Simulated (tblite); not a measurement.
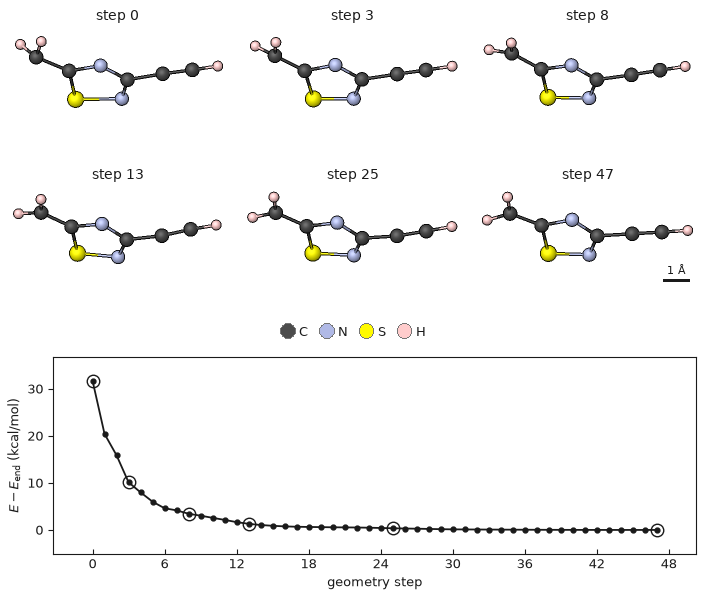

Frames of a relaxation of C₅H₃N₂S (multiplicity 2), marked on the history of the run. The picture is a ball-and-stick view, seen from a free direction.

All numbers below come from GFN2-xTB geometry optimisation, gas phase (tblite). 

Question: What happens along the run?

Answer: The energy falls by 31.7 kcal/mol in 47 geometry steps. The largest move after the best rigid fit is that of an H atom, 0.66 Å. By element the largest moves are H 0.66 Å, N 0.23 Å, C 0.23 Å, S 0.23 Å. Near-neighbour distances that change, for instance: N–S 1.805 → 1.605 Å, C–C 1.481 → 1.350 Å, C–C 1.471 → 1.412 Å, C–N 1.304 → 1.341 Å. Bond angles that change, for instance: C–C–H 110.1° → 120.1°, C–C–H 111.6° → 121.2°, C–N–C 119.4° → 111.3°. From step 0 to 3: a C atom moves most (0.18 Å), energy −21.6 kcal/mol. From step 3 to 8: an H atom moves most (0.15 Å), energy −6.69 kcal/mol. From step 8 to 13: an H atom moves most (0.19 Å), energy −2.14 kcal/mol. From step 13 to 25: an H atom moves most (0.16 Å), energy −0.94 kcal/mol. From step 25 to 47: an H atom moves most (0.16 Å), energy −0.36 kcal/mol.

```json
{"step": "0", "E − E(0), kcal/mol": "0.00"}
{"step": "1", "E − E(0), kcal/mol": "-11.32"}
{"step": "2", "E − E(0), kcal/mol": "-15.86"}
{"step": "3", "E − E(0), kcal/mol": "-21.59"}
{"step": "4", "E − E(0), kcal/mol": "-23.74"}
{"step": "5", "E − E(0), kcal/mol": "-25.72"}
{"step": "6", "E − E(0), kcal/mol": "-27.12"}
{"step": "7", "E − E(0), kcal/mol": "-27.57"}
{"step": "8", "E − E(0), kcal/mol": "-28.29"}
{"step": "9", "E − E(0), kcal/mol": "-28.70"}
{"step": "10", "E − E(0), kcal/mol": "-29.16"}
{"step": "12", "E − E(0), kcal/mol": "-30.07"}
{"step": "14", "E − E(0), kcal/mol": "-30.68"}
{"step": "16", "E − E(0), kcal/mol": "-30.97"}
{"step": "18", "E − E(0), kcal/mol": "-31.10"}
{"step": "20", "E − E(0), kcal/mol": "-31.17"}
{"step": "22", "E − E(0), kcal/mol": "-31.21"}
{"step": "24", "E − E(0), kcal/mol": "-31.31"}
{"step": "26", "E − E(0), kcal/mol": "-31.42"}
{"step": "28", "E − E(0), kcal/mol": "-31.52"}
{"step": "29", "E − E(0), kcal/mol": "-31.57"}
{"step": "31", "E − E(0), kcal/mol": "-31.63"}
{"step": "33", "E − E(0), kcal/mol": "-31.65"}
{"step": "35", "E − E(0), kcal/mol": "-31.68"}
{"step": "37", "E − E(0), kcal/mol": "-31.70"}
{"step": "39", "E − E(0), kcal/mol": "-31.71"}
{"step": "41", "E − E(0), kcal/mol": "-31.72"}
{"step": "43", "E − E(0), kcal/mol": "-31.73"}
{"step": "45", "E − E(0), kcal/mol": "-31.73"}
{"step": "47", "E − E(0), kcal/mol": "-31.73"}
```

Time and hardware: the GFN2-xTB geometry optimisation behind this (11 atoms in its input) took 0.27 s of wall time on one thread of Arm Neoverse V1, with a peak memory of 0.17 GiB. The host was shared with other jobs, which can slow a run.
